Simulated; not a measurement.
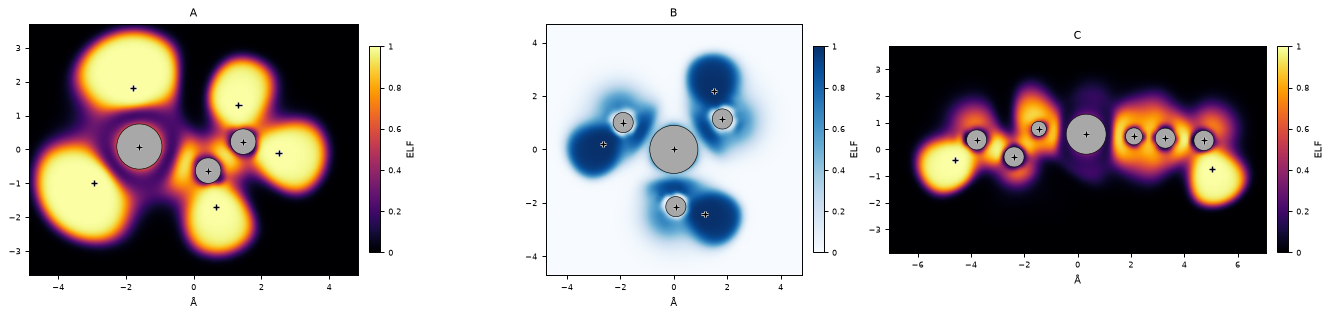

The electron localisation function of 3 systems, each on a plane through atoms (crosses mark nuclei in the plane; grey discs cover the cores).

Computed with RKS PBE0-D4/def2-TZVP.

System 1: C$_{2}$H$_{5}$In (InH2(vinyl)), the molecular plane. Geometry: PBE-D4/def2-TZVP; core potentials replace the inner electrons of In.

```xyz
8

In    0.9002    1.2714   -0.3920
H     2.1769    1.6597   -1.5031
H     0.2326    2.4476    0.7035
C     0.0344   -0.6965   -0.2974
C    -0.9554   -0.9787    0.5635
H     0.3881   -1.4994   -0.9544
H    -1.3641   -0.2304    1.2511
H    -1.4127   -1.9738    0.6287
```

System 2: C$_{6}$H$_{12}$CuNO, the plane of atoms O8, C9 and C11. Geometry: PBE-D4/def2-SVP.

```xyz
21

Cu    0.5948    0.6810    0.7835
N     0.6479    0.7600    2.5777
C     0.6719    0.8012    3.7517
C     0.6990    0.8498    5.2007
H     0.4189    1.8606    5.5624
H     1.7131    0.6092    5.5810
H    -0.0170    0.1159    5.6240
O     0.6210    0.6959   -1.0027
C    -0.1272   -0.1636   -1.8241
C    -1.6368    0.0158   -1.5583
C     0.1931    0.2185   -3.2835
C     0.2724   -1.6325   -1.5704
H    -2.2697   -0.6025   -2.2302
H    -1.8667   -0.2667   -0.5079
H    -1.9151    1.0810   -1.6914
H    -0.0739    1.2803   -3.4567
H    -0.3550   -0.4109   -4.0149
H     1.2812    0.1106   -3.4657
H     0.0345   -1.9075   -0.5198
H     1.3657   -1.7516   -1.7125
H    -0.2521   -2.3445   -2.2428
```

System 3: C$_{3}$H$_{9}$Cl$_{2}$Ta, the plane of atoms C4, Ta1 and C12. Geometry: PBE0-D4/def2-SVP; core potentials replace the inner electrons of Ta.

```yaml
atoms:
  - { symbol: Ta, position_ang: [0.0007, 0.0005, 0.0111] }
  - { symbol: Cl, position_ang: [0.0165, 0.0108, 2.3484] }
  - { symbol: Cl, position_ang: [-0.0180, -0.0095, -2.3269] }
  - { symbol: C, position_ang: [2.1450, 0.0333, -0.0161] }
  - { symbol: H, position_ang: [2.4710, -1.0231, -0.0767] }
  - { symbol: H, position_ang: [2.5718, 0.4722, 0.8987] }
  - { symbol: H, position_ang: [2.5424, 0.5633, -0.8956] }
  - { symbol: C, position_ang: [-1.1018, 1.8403, -0.0055] }
  - { symbol: H, position_ang: [-1.7989, 1.8981, -0.8560] }
  - { symbol: H, position_ang: [-0.3551, 2.6497, -0.1203] }
  - { symbol: H, position_ang: [-1.6533, 2.0112, 0.9315] }
  - { symbol: C, position_ang: [-1.0424, -1.8736, 0.0246] }
  - { symbol: H, position_ang: [-2.1219, -1.6281, 0.0443] }
  - { symbol: H, position_ang: [-0.8119, -2.4749, 0.9177] }
  - { symbol: H, position_ang: [-0.8440, -2.4700, -0.8791] }
```

> Match each panel to its system.

Panel A is system 1, C$_{2}$H$_{5}$In: the plane holds In, H and C. C–C (1.34 Å): the ELF peaks at about 0.90 between the atoms; a multiple bond. Panel B is system 3, C$_{3}$H$_{9}$Cl$_{2}$Ta: the plane holds Ta, C and H. C–Ta (2.14 Å): the ELF peaks at about 0.90 in the valence shell of C, 0.6 Å from its nucleus, and is about 0.55 at the midpoint. Panel C is system 2, C$_{6}$H$_{12}$CuNO: the plane holds Cu, N, C, H and O. C–N (1.17 Å): the ELF peaks at about 0.85 between the atoms: a multiple bond.

Cost: 3 timed runs behind this (PBE0-D4/def2-TZVP single point; inputs of 8 to 21 atoms) needed 1.4 to 19 s of wall time each, on 4 threads of Arm Neoverse V1 or Arm Neoverse V2. Launch command of the longest: `dft run in.yaml --threads 4 --pin off --events-out ev --progress --plain --max-ram 6963MiB`. The hosts were shared, so the times are rough. The program was a development build.
